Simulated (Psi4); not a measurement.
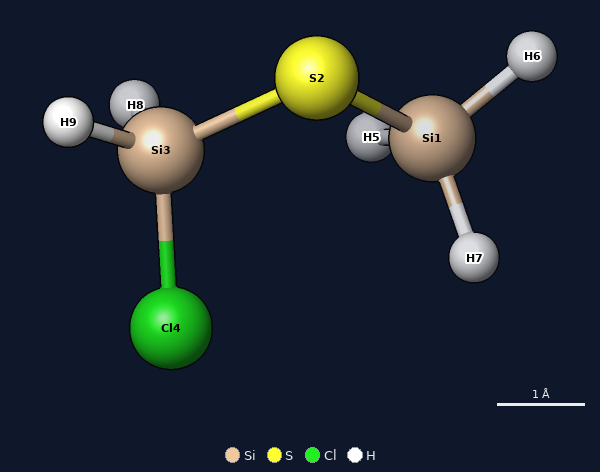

**Figure 1.** The input geometry (ball-and-stick view, seen at a tilt; atoms are numbered from 1 in the order of the input). Bond lengths as drawn: Cl–Si 2.06 Å, H–Si 1.48 Å and S–Si 2.12 to 2.15 Å.

**Si2H5SCl: single-point calculation**

The run: single-point calculation of Si2H5SCl, SMILES [SiH3]S[SiH2]Cl. Method and program: B3LYP/def2-TZVP, RKS (Psi4 1.11).

The geometry comes from this level: PBE0-D4/def2-TZVP.

### Input (clh5ssi2.py)
```python
import psi4

psi4.set_memory(1600000000)
psi4.set_num_threads(1)
psi4.core.set_output_file('psi4.out', False)

geom = psi4.geometry("""
0 1
Si    -0.689100     1.461900    -0.189600
S      0.903000     0.645000     0.996700
Si     0.710600    -1.377300     0.399000
Cl     0.941500    -1.605600    -1.630800
H     -1.802300     0.482300    -0.266900
H     -1.129300     2.695600     0.504100
H     -0.216500     1.790700    -1.554800
H     -0.630100    -1.908000     0.728800
H      1.786100    -2.126800     1.082400
symmetry c1
""")

psi4.set_options({
    'basis': 'def2-TZVP',
    'scf_type': 'df',
    'guess': 'gwh',
})

e = psi4.energy("b3lyp")
print(f'b3lyp energy: {e:.10f} Eh')
for k, v in sorted(psi4.core.scalar_variables().items()):
    print(f'{k:45s} {v:18.10f}')
```

Launch command:
```bash
python clh5ssi2.py
```

### Log
```
=> Loading Basis Set <=

    Name: DEF2-TZVP
    Role: ORBITAL
    Keyword: BASIS

         ---------------------------------------------------------
                                   SCF
                              RKS Reference
                        1 Threads,   1525 MiB Core
         ---------------------------------------------------------

  ==> Geometry <==

    Molecular point group: c1
    Full point group: C1

    Geometry (in Angstrom), charge = 0, multiplicity = 1:

       Center              X                  Y                   Z               Mass
    ------------   -----------------  -----------------  -----------------  -----------------
         SI          -1.161123206979     1.713717918732    -0.042611512545    27.976926534650
         S            0.430976793021     0.896817918732     1.143688487455    31.972071174400
         SI           0.238576793021    -1.125482081268     0.545988487455    27.976926534650
         CL           0.469476793021    -1.353782081268    -1.483811512545    34.968852682000
         H           -2.274323206979     0.734117918732    -0.119911512545     1.007825032230
         H           -1.601323206979     2.947417918732     0.651088487455     1.007825032230
         H           -0.688523206979     2.042517918732    -1.407811512545     1.007825032230
         H           -1.102123206979    -1.656182081268     0.875788487455     1.007825032230
         H            1.314076793021    -1.874982081268     1.229388487455     1.007825032230

  Running in c1 symmetry.

  Rotational constants: A =      0.13150  B =      0.05322  C =      0.04196 [cm^-1]
  Rotational constants: A =   3942.27201  B =   1595.39121  C =   1258.00872 [MHz]
  Nuclear repulsion =  343.223135545034722

  Charge       = 0
  Multiplicity = 1
  Electrons    = 66
  Nalpha       = 33
  Nbeta        = 33

  ==> Algorithm <==

  SCF Algorithm Type is DF.
  DIIS enabled.
  MOM disabled.
  Fractional occupation disabled.
  Guess Type is GWH.
  Energy threshold   = 1.00e-06
  Density threshold  = 1.00e-06
  Integral threshold = 1.00e-12

  ==> Primary Basis <==

  Basis Set: DEF2-TZVP
    Blend: DEF2-TZVP
    Number of shells: 72
    Number of basis functions: 178
    Number of Cartesian functions: 198
    Spherical Harmonics?: true
    Max angular momentum: 3

  ==> DFT Potential <==

   => LibXC <=

    Version 7.1.2

   => Composite Functional: B3LYP <=

    B3LYP Hyb-GGA Exchange-Correlation Functional

    Deriv               =              1
    GGA                 =           TRUE
    Meta                =          FALSE

    Exchange Hybrid     =           TRUE
    MP2 Hybrid          =          FALSE

   => Exchange Functionals <=

    0.0800   Slater exchange
    0.7200         Becke 88

   => Exact (HF) Exchange <=

    0.2000               HF

   => Correlation Functionals <=

    0.1900   Vosko, Wilk & Nusair (VWN5_RPA)
    0.8100   Lee, Yang & Parr

   => LibXC Density Thresholds  <==

    XC_HYB_GGA_XC_B3LYP:  1.00E-15

   => Molecular Quadrature <=

    Radial Scheme          =       TREUTLER
    Pruning Scheme         =           NONE
    Nuclear Scheme         =       TREUTLER

    Blocking Scheme        =         OCTREE
    BS radius alpha        =              1
    Pruning alpha          =              1
    Radial Points          =             75
    Spherical Points       =            302
    Total Points           =         192811
    Total Blocks           =           1497
    Max Points             =            256
    Max Functions          =            170
    Weights Tolerance      =       1.00E-15

   => Loading Basis Set <=

    Name: (DEF2-TZVP AUX)
    Role: JKFIT
    Keyword: DF_BASIS_SCF

  ==> Integral Setup <==

  DFHelper Memory: AOs need 0.144 GiB; user supplied 0.412 GiB.
  SCF_SUBTYPE=INCORE selected. In-core MEM_DF algorithm will be used.
  Using in-core AOs.

  ==> MemDFJK: Density-Fitted J/K Matrices <==

    J tasked:                   Yes
    K tasked:                   Yes
    wK tasked:                   No
    Memory [MiB]:               422
    Algorithm:                 Core
    Schwarz Cutoff:           1E-12
    Mask sparsity (%):       5.1572
    Fitting Condition:        1E-10

   => Auxiliary Basis Set <=

  Basis Set: (DEF2-TZVP AUX)
    Blend: DEF2-UNIVERSAL-JKFIT
    Number of shells: 182
    Number of basis functions: 602
    Number of Cartesian functions: 720
    Spherical Harmonics?: true
    Max angular momentum: 4

  Cached 100.0% of DFT collocation blocks in 0.705 [GiB].

  Minimum eigenvalue in the overlap matrix is 2.8275350806E-03.
  Reciprocal condition number of the overlap matrix is 5.1579645461E-04.
    Using symmetric orthogonalization.

  ==> Pre-Iterations <==

  SCF Guess: Generalized Wolfsberg-Helmholtz applied to core Hamiltonian.

   -------------------------------------------------------
    Irrep   Nso     Nmo     Nalpha   Nbeta   Ndocc  Nsocc
   -------------------------------------------------------
     A        178     178      33      33      33       0
   -------------------------------------------------------
    Total     178     178      33      33      33       0
   -------------------------------------------------------

  ==> Iterations <==

                           Total Energy        Delta E     RMS |[F,P]|

   @DF-RKS iter   1: -1417.67814187054478   -1.41768e+03   8.40814e-02 ADIIS/DIIS
   @DF-RKS iter   2: -1374.85070750607429    4.28274e+01   4.14800e-02 ADIIS/DIIS
   @DF-RKS iter   3: -1403.22173189064574   -2.83710e+01   3.65383e-02 ADIIS/DIIS
   @DF-RKS iter   4: -1399.62548637895793    3.59625e+00   4.31945e-02 ADIIS/DIIS
   @DF-RKS iter   5: -1440.09217723230199   -4.04667e+01   5.02175e-03 ADIIS/DIIS
   @DF-RKS iter   6: -1440.05285544209164    3.93218e-02   5.40676e-03 ADIIS/DIIS
   @DF-RKS iter   7: -1440.59072645404763   -5.37871e-01   7.87910e-04 ADIIS/DIIS
   @DF-RKS iter   8: -1440.59894224704362   -8.21579e-03   4.33660e-04 ADIIS/DIIS
   @DF-RKS iter   9: -1440.60195517116563   -3.01292e-03   1.07755e-04 ADIIS/DIIS
   @DF-RKS iter  10: -1440.60214630107907   -1.91130e-04   2.57084e-05 DIIS
   @DF-RKS iter  11: -1440.60215780712065   -1.15060e-05   8.77718e-06 DIIS
   @DF-RKS iter  12: -1440.60215905595464   -1.24883e-06   1.97380e-06 DIIS
   @DF-RKS iter  13: -1440.60215911806154   -6.21069e-08   6.13049e-07 DIIS
  Energy and wave function converged.

  ==> Post-Iterations <==

   Electrons on quadrature grid:
      Ntotal   =   66.0000142548 ; deviation = 1.425e-05

    Orbital Energies [Eh]
    ---------------------

    Doubly Occupied:

       1A   -101.523319     2A    -88.855551     3A    -66.170296
       4A    -66.139861     5A     -9.457429     6A     -7.935930
       7A     -7.216252     8A     -7.211575     9A     -7.211330
      10A     -5.897061    11A     -5.895409    12A     -5.891995
      13A     -5.327710    14A     -5.301245    15A     -3.687464
      16A     -3.685682    17A     -3.683826    18A     -3.660590
      19A     -3.658272    20A     -3.657991    21A     -0.837740
      22A     -0.741174    23A     -0.557721    24A     -0.525798
      25A     -0.407965    26A     -0.406077    27A     -0.395864
      28A     -0.371461    29A     -0.355926    30A     -0.345608
      31A     -0.326462    32A     -0.318420    33A     -0.278291

    Virtual:

      34A     -0.015141    35A     -0.009774    36A     -0.000478
      37A      0.015658    38A      0.031738    39A      0.041894
      40A      0.050955    41A      0.078442    42A      0.115756
      43A      0.127303    44A      0.139114    45A      0.148274
      46A      0.149702    47A      0.163104    48A      0.176283
      49A      0.178510    50A      0.197039    51A      0.206587
      52A      0.220860    53A      0.241527    54A      0.271256
      55A      0.276353    56A      0.286247    57A      0.302728
      58A      0.320115    59A      0.331949    60A      0.345475
      61A      0.360571    62A      0.381236    63A      0.391644
      64A      0.405322    65A      0.430978    66A      0.439846
      67A      0.464794    68A      0.476749    69A      0.505886
      70A      0.511555    71A      0.530002    72A      0.551742
      73A      0.568792    74A      0.575756    75A      0.586137
      76A      0.617205    77A      0.632685    78A      0.650462
      79A      0.668381    80A      0.728183    81A      0.836878
      82A      0.868633    83A      0.898648    84A      0.921752
      85A      0.932901    86A      0.940091    87A      0.951583
      88A      0.962458    89A      0.985875    90A      1.006294
      91A      1.010187    92A      1.023876    93A      1.033701
      94A      1.037355    95A      1.061514    96A      1.086372
      97A      1.096246    98A      1.121855    99A      1.170940
     100A      1.196375   101A      1.219759   102A      1.233809
     103A      1.243669   104A      1.275032   105A      1.277069
     106A      1.295724   107A      1.333879   108A      1.385735
     109A      1.421189   110A      1.461776   111A      1.522328
     112A      1.535026   113A      1.556099   114A      1.567755
     115A      1.591017   116A      1.622057   117A      1.668423
     118A      1.710193   119A      1.722063   120A      1.756883
     121A      1.796347   122A      1.805663   123A      1.827488
     124A      1.836543   125A      1.849572   126A      1.860606
     127A      1.881368   128A      1.889333   129A      1.926789
     130A      1.959413   131A      1.981709   132A      2.001548
     133A      2.006165   134A      2.032759   135A      2.038307
     136A      2.050067   137A      2.069780   138A      2.072690
     139A      2.089577   140A      2.130509   141A      2.137615
     142A      2.153833   143A      2.188214   144A      2.211342
     145A      2.229757   146A      2.243827   147A      2.259154
     148A      2.308805   149A      2.321923   150A      2.342489
     151A      2.365572   152A      2.385122   153A      2.433189
     154A      2.533906   155A      2.544638   156A      2.565607
     157A      2.662560   158A      2.713360   159A      2.837465
     160A      2.849706   161A      2.857872   162A      2.909032
     163A      6.101709   164A      6.119177   165A      6.141108
     166A      6.174354   167A      6.231749   168A      6.343467
     169A      8.878744   170A      9.073065   171A      9.122364
     172A     10.610969   173A     10.713964   174A     10.726639
     175A     10.791154   176A     11.262962   177A     18.641416
     178A     24.875128

    Final Occupation by Irrep:
              A
    DOCC [    33 ]
    NA   [    33 ]
    NB   [    33 ]

  @DF-RKS Final Energy: -1440.60215911806154

   => Energetics <=

    Nuclear Repulsion Energy =            343.2231355450347223
    One-Electron Energy =               -2675.7052452771536082
    Two-Electron Energy =                 970.6769737315537441
    DFT Exchange-Correlation Energy =     -78.7970231174965079
    Empirical Dispersion Energy =           0.0000000000000000
    VV10 Nonlocal Energy =                  0.0000000000000000
    Total Energy =                      -1440.6021591180615360

Computation Completed

Properties will be evaluated at   0.000000,   0.000000,   0.000000 [a0]

Properties computed using the SCF density matrix

 Multipole Moments:

 ------------------------------------------------------------------------------------
     Multipole            Electronic (a.u.)      Nuclear  (a.u.)        Total (a.u.)
 ------------------------------------------------------------------------------------

 L = 1.  Multiply by 2.5417464519 to convert [e a0] to [Debye]
 Dipole X            :          4.2074363           -4.5185840           -0.3111477
 Dipole Y            :         -3.2729398            3.3315543            0.0586145
 Dipole Z            :         -2.3623937            2.5512062            0.1888125
 Magnitude           :                                                    0.3686444

 ------------------------------------------------------------------------------------

	total time  =         11 seconds =       0.18 minutes
```

### Standard output
```
b3lyp energy: -1440.6021591181 Eh
CURRENT ENERGY                                  -1440.6021591181
CURRENT REFERENCE ENERGY                        -1440.6021591181
DD SOLVATION ENERGY                                 0.0000000000
DFT FUNCTIONAL TOTAL ENERGY                     -1440.6021591181
DFT TOTAL ENERGY                                -1440.6021591181
DFT VV10 ENERGY                                     0.0000000000
DFT XC ENERGY                                     -78.7970231175
GRID ELECTRONS ALPHA                               33.0000071274
GRID ELECTRONS BETA                                33.0000071274
GRID ELECTRONS TOTAL                               66.0000142548
NUCLEAR REPULSION ENERGY                          343.2231355450
ONE-ELECTRON ENERGY                             -2675.7052452772
PCM POLARIZATION ENERGY                             0.0000000000
PE ENERGY                                           0.0000000000
SCF ITERATION ENERGY                            -1440.6021591181
SCF ITERATIONS                                     13.0000000000
SCF TOTAL ENERGY                                -1440.6021591181
TWO-ELECTRON ENERGY                               970.6769737316
XC GRID RADIAL POINTS                              75.0000000000
XC GRID SPHERICAL POINTS                          302.0000000000
XC GRID TOTAL POINTS                           192811.0000000000
```

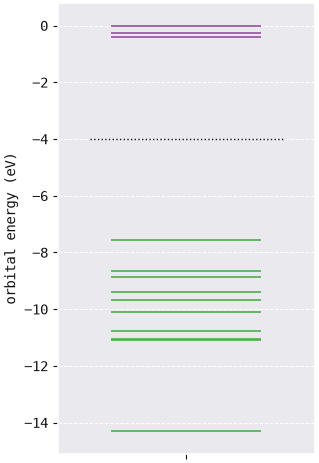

**Figure 2.** Orbital energies near the frontier; the dotted line parts filled from empty levels, and levels within 0.02 eV of each other stand side by side. Highest filled −7.57 eV, lowest empty −0.41 eV, 7.16 eV apart.

### Key numbers

- outcome: converged
- total energy: −1440.602159 hartree
- basis functions: 178
- HOMO: −7.57 eV
- LUMO: −0.41 eV
- dipole moment: 0.94 D
- hardware: 1 thread of Intel Xeon (Granite Rapids), 16 GiB of memory available, shared host
- wall time: 12 s
- peak memory: 1.1 GiB
